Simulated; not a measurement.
# Run report: C5H12OZn, geometry relaxation (part 3 of 3)

C5H12OZn; RKS PBE0-D4/def2-TZVP. The geometry is a transition state displaced along its imaginary mode. The reaction was set up to form Zn1–O4 and C2–C5 and to break Zn1–C2 (atoms counted from 1 in the order of the input); sticks are drawn by distance alone.

Geometry of the input (Å):
```
Zn -0.9072  0.0800  -0.9322
C  -0.4511  -1.4771  0.1314
C  -2.2546  0.3754  -2.4016
O  0.3937  1.5932  -0.2069
C  0.9055  0.8278  0.5874
C  0.4330  0.7339  2.0214
C  2.1736  0.0715  0.2578
H  -1.4005  -1.7009  0.6236
H  -0.2312  -2.2184  -0.6415
H  0.3628  -1.5660  0.9231
H  -1.8418  0.7198  -3.3533
H  -3.0766  1.0450  -2.1331
H  -2.6980  -0.6141  -2.5824
H  0.7133  -0.1804  2.5499
H  -0.6365  0.9065  2.1248
H  0.9654  1.5786  2.4788
H  2.3722  -0.8063  0.8795
H  2.2392  -0.1996  -0.7941
H  2.9389  0.8310  0.4673
```

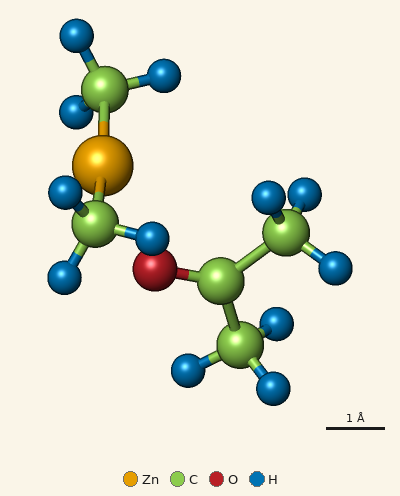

Figure 1. The geometry at step 61 of the log (ball-and-stick view, seen at a tilt).

**Trajectory as extended XYZ, continued**
```
19
Properties=species:S:1:pos:R:3:forces:R:3 step=38 energy=-55835.25263
Zn   -1.2751   -0.8689   -1.2352   -0.0110   0.0035  -0.0022
C    -0.7258   -2.5299   -0.3505   -0.0001  -0.0005   0.0033
C    -1.9235    0.5492   -2.4147    0.0076   0.0089  -0.0263
O    -0.4939    0.5901    0.5486    0.0577   0.0099   0.0288
C     0.6143    0.7884    0.9979   -0.0381   0.0013  -0.0082
C     0.8040    1.5502    2.2772    0.0055  -0.0110  -0.0058
C     1.8534    0.2847    0.3185    0.0039  -0.0048  -0.0013
H    -1.0336   -2.5224    0.6999    0.0037  -0.0001  -0.0111
H    -1.1588   -3.4180   -0.8188    0.0056   0.0118   0.0047
H     0.3626   -2.6497   -0.3714   -0.0051  -0.0031   0.0020
H    -1.0911    1.1635   -2.7761   -0.0294  -0.0194   0.0124
H    -2.6031    1.2120   -1.8699    0.0119  -0.0108  -0.0107
H    -2.4556    0.1645   -3.2894    0.0161   0.0145   0.0272
H     1.3088    0.9170    3.0136   -0.0089   0.0119  -0.0170
H    -0.1581    1.8751    2.6681    0.0067   0.0011   0.0009
H     1.4519    2.4155    2.1091   -0.0167  -0.0154   0.0000
H     2.3672   -0.4235    0.9755   -0.0039   0.0076  -0.0086
H     1.6091   -0.2080   -0.6206    0.0058   0.0060   0.0114
H     2.5474    1.1103    0.1380   -0.0111  -0.0114   0.0006
19
Properties=species:S:1:pos:R:3:forces:R:3 step=41 energy=-55835.25295 accepted=F
Zn   -1.2742   -0.8784   -1.2257   -0.0038  -0.0002  -0.0002
C    -0.7464   -2.5539   -0.3566    0.0052   0.0038   0.0016
C    -1.8917    0.5601   -2.3964   -0.0014   0.0064  -0.0116
O    -0.5055    0.5556    0.5813   -0.0121   0.0059  -0.0171
C     0.6066    0.7804    1.0051    0.0091  -0.0412   0.0347
C     0.8062    1.5624    2.2695    0.0218   0.0238   0.0186
C     1.8414    0.2875    0.3103    0.0133   0.0117  -0.0076
H    -1.0710   -2.5589    0.6883   -0.0004  -0.0008   0.0008
H    -1.1746   -3.4336   -0.8436   -0.0015   0.0012  -0.0015
H     0.3417   -2.6783   -0.3605   -0.0020   0.0003   0.0005
H    -1.0528    1.1884   -2.7134   -0.0064  -0.0057   0.0031
H    -2.5963    1.2059   -1.8638    0.0051  -0.0048  -0.0012
H    -2.3883    0.1915   -3.2977    0.0043   0.0030   0.0078
H     1.3758    0.9680    2.9913   -0.0217   0.0243  -0.0291
H    -0.1556    1.8429    2.6955    0.0239  -0.0037  -0.0086
H     1.3979    2.4600    2.0629   -0.0202  -0.0267   0.0124
H     2.3892   -0.3898    0.9723   -0.0096   0.0098  -0.0077
H     1.5882   -0.2349   -0.6100    0.0024   0.0037   0.0036
H     2.5095    1.1252    0.0912   -0.0059  -0.0107   0.0015
19
Properties=species:S:1:pos:R:3:forces:R:3 step=45 energy=-55835.25317
Zn   -1.2740   -0.8839   -1.2214   -0.0022  -0.0010   0.0015
C    -0.7592   -2.5657   -0.3574    0.0009  -0.0016   0.0012
C    -1.8746    0.5644   -2.3891    0.0013  -0.0016   0.0009
O    -0.5106    0.5349    0.5978    0.0053   0.0002   0.0023
C     0.6033    0.7717    1.0112   -0.0006  -0.0048  -0.0027
C     0.8073    1.5658    2.2673    0.0071   0.0090   0.0107
C     1.8367    0.2928    0.3041    0.0005   0.0028  -0.0006
H    -1.1010   -2.5795    0.6820    0.0004   0.0000  -0.0026
H    -1.1781   -3.4419   -0.8588    0.0009   0.0017   0.0008
H     0.3291   -2.6881   -0.3443   -0.0014  -0.0004   0.0005
H    -1.0299    1.1898   -2.6951    0.0017   0.0017  -0.0017
H    -2.5798    1.2103   -1.8581   -0.0013   0.0017   0.0016
H    -2.3656    0.2038   -3.2962   -0.0006  -0.0007  -0.0020
H     1.4099    0.9954    2.9802   -0.0090   0.0079  -0.0106
H    -0.1523    1.8226    2.7116    0.0088  -0.0016  -0.0027
H     1.3667    2.4788    2.0414   -0.0086  -0.0126   0.0039
H     2.4015   -0.3739    0.9619   -0.0026   0.0014  -0.0018
H     1.5803   -0.2362   -0.6114    0.0006   0.0005   0.0002
H     2.4900    1.1389    0.0741   -0.0011  -0.0028   0.0012
19
Properties=species:S:1:pos:R:3:forces:R:3 step=48 energy=-55835.25323
Zn   -1.2710   -0.8961   -1.2113   -0.0086   0.0005   0.0029
C    -0.7847   -2.5904   -0.3551    0.0045  -0.0042   0.0058
C    -1.8411    0.5689   -2.3750    0.0052  -0.0001   0.0006
O    -0.5176    0.5011    0.6260    0.0301   0.0141   0.0035
C     0.5986    0.7667    1.0156   -0.0179  -0.0328   0.0124
C     0.8086    1.5704    2.2650    0.0066   0.0137  -0.0003
C     1.8289    0.3124    0.2867   -0.0056   0.0149  -0.0040
H    -1.1707   -2.6239    0.6687    0.0055   0.0021  -0.0158
H    -1.1761   -3.4603   -0.8891    0.0058   0.0077   0.0059
H     0.3032   -2.7056   -0.2966   -0.0136  -0.0014  -0.0002
H    -0.9831    1.1762   -2.6814   -0.0051  -0.0024   0.0001
H    -2.5313    1.2294   -1.8417    0.0037  -0.0043  -0.0014
H    -2.3411    0.2212   -3.2826    0.0028   0.0015   0.0036
H     1.4664    1.0344    2.9556   -0.0163   0.0125  -0.0172
H    -0.1464    1.7805    2.7431    0.0178  -0.0009  -0.0055
H     1.3109    2.5107    2.0158   -0.0112  -0.0193   0.0101
H     2.4119   -0.3519    0.9311   -0.0058   0.0012  -0.0013
H     1.5675   -0.2130   -0.6296    0.0009   0.0006  -0.0002
H     2.4671    1.1693    0.0550    0.0012  -0.0034   0.0010
19
Properties=species:S:1:pos:R:3:forces:R:3 step=51 energy=-55835.25347
Zn   -1.2708   -0.9002   -1.2062   -0.0044  -0.0026   0.0025
C    -0.7915   -2.5954   -0.3491    0.0037   0.0004   0.0014
C    -1.8297    0.5663   -2.3725    0.0013   0.0035  -0.0034
O    -0.5207    0.4957    0.6323   -0.0011  -0.0058  -0.0015
C     0.5960    0.7663    1.0157    0.0010   0.0058  -0.0029
C     0.8092    1.5675    2.2658    0.0019   0.0010   0.0074
C     1.8241    0.3245    0.2758    0.0020  -0.0016  -0.0025
H    -1.1926   -2.6336    0.6682    0.0003   0.0003  -0.0020
H    -1.1707   -3.4653   -0.8912    0.0000   0.0014   0.0008
H     0.2956   -2.7062   -0.2742   -0.0021  -0.0002   0.0001
H    -0.9668    1.1635   -2.6850   -0.0029  -0.0009   0.0003
H    -2.5107    1.2361   -1.8390    0.0024  -0.0024  -0.0005
H    -2.3369    0.2208   -3.2768    0.0015   0.0008   0.0011
H     1.4768    1.0352    2.9487   -0.0017   0.0022  -0.0024
H    -0.1429    1.7677    2.7528    0.0037  -0.0011  -0.0017
H     1.3009    2.5125    2.0166   -0.0016  -0.0024  -0.0002
H     2.4013   -0.3594    0.9052   -0.0038   0.0024  -0.0044
H     1.5608   -0.1783   -0.6527    0.0013   0.0045   0.0059
H     2.4685    1.1822    0.0657   -0.0015  -0.0053   0.0020
19
Properties=species:S:1:pos:R:3:forces:R:3 step=55 energy=-55835.25394
Zn   -1.2678   -0.9111   -1.1948   -0.0041  -0.0034   0.0047
C    -0.8115   -2.6098   -0.3330    0.0067  -0.0043   0.0066
C    -1.7971    0.5615   -2.3674    0.0020   0.0080  -0.0044
O    -0.5296    0.4750    0.6537    0.0090   0.0022  -0.0056
C     0.5889    0.7679    1.0153   -0.0039  -0.0154  -0.0014
C     0.8116    1.5608    2.2685   -0.0003   0.0056   0.0148
C     1.8108    0.3554    0.2479    0.0090  -0.0065  -0.0094
H    -1.2484   -2.6572    0.6693    0.0031   0.0007  -0.0087
H    -1.1656   -3.4783   -0.8942    0.0017   0.0034   0.0034
H     0.2732   -2.7136   -0.2198   -0.0095  -0.0004  -0.0013
H    -0.9224    1.1380   -2.6861   -0.0037  -0.0015   0.0012
H    -2.4616    1.2489   -1.8355    0.0028  -0.0038  -0.0014
H    -2.3142    0.2226   -3.2686    0.0010   0.0000   0.0003
H     1.5194    1.0458    2.9240   -0.0039   0.0059  -0.0068
H    -0.1317    1.7214    2.7871    0.0117  -0.0028  -0.0077
H     1.2605    2.5260    2.0154   -0.0030  -0.0036   0.0014
H     2.3750   -0.3740    0.8386   -0.0162   0.0216  -0.0201
H     1.5409   -0.0925   -0.7076    0.0057   0.0176   0.0313
H     2.4697    1.2131    0.0870   -0.0081  -0.0236   0.0030
19
Properties=species:S:1:pos:R:3:forces:R:3 step=58 energy=-55835.25452
Zn   -1.2661   -0.9176   -1.1868   -0.0015  -0.0005   0.0009
C    -0.8236   -2.6171   -0.3198    0.0036  -0.0039   0.0078
C    -1.7757    0.5567   -2.3670    0.0019   0.0033  -0.0010
O    -0.5355    0.4669    0.6650    0.0163   0.0055  -0.0010
C     0.5840    0.7702    1.0150   -0.0038  -0.0185  -0.0010
C     0.8141    1.5549    2.2722    0.0037   0.0057   0.0164
C     1.8006    0.3761    0.2292    0.0138  -0.0063  -0.0121
H    -1.2757   -2.6657    0.6758    0.0043   0.0008  -0.0095
H    -1.1686   -3.4854   -0.8871    0.0021   0.0043   0.0036
H     0.2593   -2.7201   -0.1902   -0.0099  -0.0001  -0.0015
H    -0.8946    1.1255   -2.6819   -0.0032  -0.0015   0.0013
H    -2.4378    1.2507   -1.8406    0.0021  -0.0027  -0.0018
H    -2.2901    0.2199   -3.2705    0.0012   0.0000   0.0007
H     1.5528    1.0541    2.9049   -0.0147   0.0138  -0.0153
H    -0.1210    1.6837    2.8145    0.0213  -0.0019  -0.0118
H     1.2290    2.5355    2.0177   -0.0093  -0.0161   0.0061
H     2.3475   -0.3935    0.7854   -0.0237   0.0309  -0.0249
H     1.5243   -0.0215   -0.7470    0.0098   0.0189   0.0410
H     2.4773    1.2268    0.1112   -0.0140  -0.0315   0.0023
19
Properties=species:S:1:pos:R:3:forces:R:3 step=61 energy=-55835.25520
Zn   -1.2639   -0.9229   -1.1785    0.0035   0.0022  -0.0027
C    -0.8355   -2.6210   -0.3018   -0.0025   0.0005   0.0033
C    -1.7525    0.5498   -2.3705    0.0004  -0.0034   0.0015
O    -0.5422    0.4624    0.6756    0.0105   0.0028   0.0009
C     0.5786    0.7731    1.0148   -0.0025  -0.0097   0.0052
C     0.8180    1.5448    2.2783    0.0082   0.0099   0.0273
C     1.7876    0.3991    0.2081    0.0406  -0.0197  -0.0253
H    -1.2940   -2.6637    0.6908    0.0016   0.0004  -0.0024
H    -1.1806   -3.4898   -0.8679    0.0003   0.0006   0.0006
H     0.2459   -2.7280   -0.1653   -0.0020   0.0006  -0.0007
H    -0.8664    1.1181   -2.6718   -0.0017  -0.0008   0.0012
H    -2.4231    1.2447   -1.8563    0.0009  -0.0003  -0.0017
H    -2.2520    0.2115   -3.2817    0.0015   0.0005   0.0019
H     1.5934    1.0621    2.8815   -0.0330   0.0245  -0.0261
H    -0.1055    1.6340    2.8491    0.0399  -0.0027  -0.0235
H     1.1899    2.5437    2.0253   -0.0148  -0.0350   0.0121
H     2.3088   -0.4206    0.7178   -0.0390   0.0554  -0.0377
H     1.5033    0.0679   -0.7913    0.0198   0.0233   0.0656
H     2.4901    1.2351    0.1436   -0.0316  -0.0490   0.0006
19
Properties=species:S:1:pos:R:3:forces:R:3 step=65 energy=-55835.25631
Zn   -1.2540   -0.9257   -1.1708   -0.0086  -0.0018   0.0043
C    -0.8467   -2.6200   -0.2770    0.0032   0.0005  -0.0005
C    -1.7254    0.5392   -2.3788    0.0021   0.0040  -0.0046
O    -0.5512    0.4618    0.6868    0.0074  -0.0165   0.0093
C     0.5719    0.7746    1.0163   -0.0074   0.0434  -0.0230
C     0.8236    1.5271    2.2883   -0.0018  -0.0102   0.0135
C     1.7701    0.4276    0.1823    0.0206  -0.0234  -0.0038
H    -1.3012   -2.6453    0.7180    0.0006   0.0010  -0.0022
H    -1.2060   -3.4900   -0.8323    0.0009   0.0015   0.0010
H     0.2339   -2.7405   -0.1444   -0.0011  -0.0018   0.0009
H    -0.8383    1.1171   -2.6583   -0.0019  -0.0003  -0.0005
H    -2.4171    1.2284   -1.8849    0.0031  -0.0037  -0.0005
H    -2.1971    0.1936   -3.3021    0.0026   0.0005   0.0035
H     1.6334    1.0627    2.8573   -0.0034   0.0030  -0.0021
H    -0.0836    1.5747    2.8875    0.0073  -0.0011  -0.0043
H     1.1513    2.5425    2.0434   -0.0016  -0.0075  -0.0020
H     2.2569   -0.4483    0.6257   -0.0122   0.0195  -0.0127
H     1.4763    0.1828   -0.8378    0.0028   0.0066   0.0218
H     2.5028    1.2376    0.1808   -0.0127  -0.0137   0.0018
19
Properties=species:S:1:pos:R:3:forces:R:3 step=68 energy=-55835.25686
Zn   -1.2495   -0.9299   -1.1590    0.0041  -0.0019   0.0005
C    -0.8576   -2.6208   -0.2521   -0.0015  -0.0010   0.0013
C    -1.6941    0.5293   -2.3848   -0.0042   0.0040  -0.0016
O    -0.5625    0.4583    0.7015    0.0130  -0.0035   0.0026
C     0.5626    0.7804    1.0156   -0.0080  -0.0016  -0.0093
C     0.8295    1.5088    2.2979   -0.0038   0.0008  -0.0056
C     1.7486    0.4589    0.1533   -0.0035  -0.0101   0.0033
H    -1.3117   -2.6337    0.7433    0.0012  -0.0007  -0.0023
H    -1.2253   -3.4918   -0.8003    0.0006   0.0015   0.0010
H     0.2219   -2.7507   -0.1194   -0.0032   0.0006   0.0001
H    -0.8027    1.1093   -2.6457   -0.0009  -0.0016   0.0006
H    -2.3997    1.2182   -1.9108    0.0031  -0.0018  -0.0014
H    -2.1424    0.1784   -3.3177    0.0018   0.0002   0.0024
H     1.6660    1.0534    2.8340    0.0008  -0.0008   0.0009
H    -0.0621    1.5211    2.9216    0.0008  -0.0008  -0.0013
H     1.1244    2.5372    2.0659    0.0043   0.0003   0.0029
H     2.2064   -0.4612    0.5337   -0.0068   0.0204  -0.0097
H     1.4427    0.2908   -0.8791    0.0037   0.0060   0.0207
H     2.5053    1.2441    0.2021   -0.0015  -0.0101  -0.0052
19
Properties=species:S:1:pos:R:3:forces:R:3 step=72 energy=-55835.25731
Zn   -1.2351   -0.9442   -1.1432   -0.0091  -0.0011   0.0019
C    -0.8838   -2.6385   -0.2261    0.0043   0.0017  -0.0020
C    -1.6433    0.5160   -2.3822    0.0071  -0.0032   0.0042
O    -0.5709    0.4334    0.7301    0.0127  -0.0040   0.0015
C     0.5527    0.7838    1.0183    0.0013   0.0122  -0.0083
C     0.8370    1.4900    2.3090   -0.0005  -0.0021  -0.0063
C     1.7194    0.5158    0.1116   -0.0146  -0.0042   0.0094
H    -1.3626   -2.6461    0.7575    0.0001   0.0011  -0.0023
H    -1.2462   -3.5060   -0.7833    0.0001   0.0003  -0.0001
H     0.1906   -2.7790   -0.0661   -0.0024  -0.0010   0.0009
H    -0.7413    1.0819   -2.6377   -0.0010   0.0012  -0.0019
H    -2.3442    1.2178   -1.9206    0.0001  -0.0003   0.0007
H    -2.0858    0.1654   -3.3178   -0.0005   0.0000  -0.0007
H     1.6859    1.0274    2.8195   -0.0002  -0.0013   0.0010
H    -0.0425    1.4828    2.9494   -0.0003  -0.0010   0.0011
H     1.1242    2.5242    2.0940    0.0011  -0.0019  -0.0007
H     2.1714   -0.4350    0.4136    0.0007   0.0022  -0.0013
H     1.3876    0.4240   -0.9222    0.0000  -0.0004   0.0021
H     2.4871    1.2862    0.1962    0.0010   0.0018   0.0010
19
Properties=species:S:1:pos:R:3:forces:R:3 step=75 energy=-55835.25741
Zn   -1.2327   -0.9528   -1.1362   -0.0032  -0.0002   0.0000
C    -0.8973   -2.6514   -0.2216    0.0010   0.0018  -0.0003
C    -1.6232    0.5119   -2.3757    0.0011   0.0000   0.0014
O    -0.5702    0.4177    0.7420    0.0163   0.0037   0.0021
C     0.5508    0.7855    1.0189   -0.0090  -0.0054  -0.0086
C     0.8391    1.4876    2.3105    0.0013  -0.0008   0.0011
C     1.7105    0.5389    0.0975   -0.0044  -0.0038  -0.0002
H    -1.3938   -2.6635    0.7531    0.0003   0.0000  -0.0015
H    -1.2495   -3.5163   -0.7893    0.0004   0.0004   0.0001
H     0.1741   -2.7922   -0.0424   -0.0011  -0.0005   0.0001
H    -0.7145    1.0638   -2.6382   -0.0009  -0.0007  -0.0004
H    -2.3110    1.2255   -1.9123    0.0015  -0.0015   0.0001
H    -2.0760    0.1662   -3.3083    0.0004   0.0005   0.0007
H     1.6879    1.0195    2.8167   -0.0012   0.0012  -0.0007
H    -0.0383    1.4788    2.9539    0.0018  -0.0001  -0.0014
H     1.1298    2.5216    2.0999   -0.0007  -0.0005  -0.0001
H     2.1711   -0.4140    0.3802   -0.0036   0.0086  -0.0020
H     1.3685    0.4604   -0.9343    0.0023  -0.0001   0.0097
H     2.4745    1.3127    0.1857   -0.0021  -0.0027   0.0001
19
Properties=species:S:1:pos:R:3:forces:R:3 step=78 energy=-55835.25747
Zn   -1.2335   -0.9579   -1.1360   -0.0039  -0.0003   0.0015
C    -0.9047   -2.6610   -0.2287    0.0011  -0.0039  -0.0001
C    -1.6197    0.5139   -2.3679   -0.0018   0.0055  -0.0056
O    -0.5642    0.4054    0.7447   -0.0191  -0.0024  -0.0016
C     0.5536    0.7837    1.0191    0.0075   0.0029   0.0109
C     0.8374    1.4945    2.3070    0.0006  -0.0003   0.0021
C     1.7144    0.5415    0.0995    0.0114   0.0043  -0.0027
H    -1.4150   -2.6819    0.7387    0.0000   0.0005  -0.0003
H    -1.2452   -3.5235   -0.8071    0.0002   0.0011   0.0004
H     0.1645   -2.7984   -0.0349    0.0008  -0.0008   0.0007
H    -0.7060    1.0499   -2.6461   -0.0029  -0.0009   0.0001
H    -2.2871    1.2390   -1.8925    0.0036  -0.0035  -0.0017
H    -2.0942    0.1766   -3.2930    0.0028   0.0017   0.0048
H     1.6897    1.0351    2.8150    0.0000   0.0012  -0.0004
H    -0.0394    1.4825    2.9509   -0.0012   0.0005   0.0002
H     1.1206    2.5294    2.0909   -0.0009   0.0004   0.0001
H     2.1888   -0.4006    0.3936    0.0031  -0.0060   0.0017
H     1.3722    0.4451   -0.9302   -0.0005   0.0003  -0.0082
H     2.4679    1.3266    0.1771   -0.0011  -0.0003  -0.0020
19
Properties=species:S:1:pos:R:3:forces:R:3 step=82 energy=-55835.25751
Zn   -1.2338   -0.9631   -1.1329    0.0008   0.0000  -0.0005
C    -0.9128   -2.6720   -0.2332   -0.0004   0.0000   0.0013
C    -1.6093    0.5161   -2.3600    0.0002   0.0009   0.0008
O    -0.5625    0.3927    0.7528    0.0046   0.0018   0.0003
C     0.5536    0.7813    1.0210   -0.0013  -0.0021  -0.0020
C     0.8362    1.4999    2.3048    0.0005  -0.0006  -0.0003
C     1.7131    0.5462    0.0969   -0.0022  -0.0008   0.0012
H    -1.4315   -2.6984    0.7297    0.0007   0.0000  -0.0011
H    -1.2485   -3.5308   -0.8197    0.0003   0.0005   0.0004
H     0.1546   -2.8103   -0.0308   -0.0012   0.0001  -0.0006
H    -0.6901    1.0359   -2.6503   -0.0013  -0.0008   0.0004
H    -2.2576    1.2528   -1.8762    0.0009  -0.0010  -0.0008
H    -2.1013    0.1872   -3.2788    0.0004   0.0003   0.0004
H     1.6971    1.0535    2.8099   -0.0003   0.0006  -0.0004
H    -0.0370    1.4797    2.9536    0.0004   0.0000   0.0001
H     1.1047    2.5376    2.0832   -0.0006  -0.0004   0.0000
H     2.2006   -0.3880    0.3955   -0.0009   0.0018  -0.0005
H     1.3674    0.4388   -0.9308   -0.0001   0.0000   0.0012
H     2.4572    1.3410    0.1654   -0.0004  -0.0002   0.0004
19
Properties=species:S:1:pos:R:3:forces:R:3 step=85 energy=-55835.25752
Zn   -1.2327   -0.9684   -1.1298    0.0027  -0.0003  -0.0008
C    -0.9233   -2.6819   -0.2353   -0.0013   0.0009  -0.0008
C    -1.5960    0.5167   -2.3538   -0.0010  -0.0007   0.0009
O    -0.5601    0.3797    0.7606    0.0030   0.0003   0.0004
C     0.5536    0.7791    1.0226   -0.0026   0.0000  -0.0015
C     0.8359    1.5021    2.3040    0.0012   0.0017   0.0026
C     1.7103    0.5547    0.0927   -0.0001   0.0013   0.0000
H    -1.4429   -2.7080    0.7271   -0.0003  -0.0004   0.0009
H    -1.2639   -3.5368   -0.8247   -0.0002  -0.0003   0.0001
H     0.1431   -2.8274   -0.0325    0.0001   0.0004  -0.0001
H    -0.6723    1.0255   -2.6489    0.0000  -0.0003   0.0003
H    -2.2331    1.2607   -1.8664   -0.0002   0.0003  -0.0004
H    -2.0965    0.1942   -3.2703   -0.0002   0.0002  -0.0003
H     1.7089    1.0711    2.8016   -0.0024   0.0009  -0.0011
H    -0.0312    1.4679    2.9604    0.0019   0.0002  -0.0010
H     1.0844    2.5442    2.0792   -0.0007  -0.0028   0.0008
H     2.2111   -0.3723    0.3916    0.0002   0.0001  -0.0001
H     1.3599    0.4400   -0.9326    0.0001  -0.0004   0.0000
H     2.4449    1.3589    0.1544   -0.0005  -0.0009   0.0003
```

**Results in brief**

- outcome: converged
- total energy: −55835.2576 eV
- mean-field energy: −55834.9361 eV
- dispersion energy: −0.3214 eV
- SCF solution under orbital rotations: stable
- largest force (length of the vector) at the end: 0.003 eV/Å
- dipole moment: 4.64 D
- hardware: 5 CPU threads and a GPU, shared host
- wall time: 3.9 min (CPU time 3.3 min)
- peak memory: 1 GiB

Hardware: one NVIDIA H100 GPU, with 5 threads of AMD EPYC 7R13. The machine and GPU were shared, and the program was a development build.
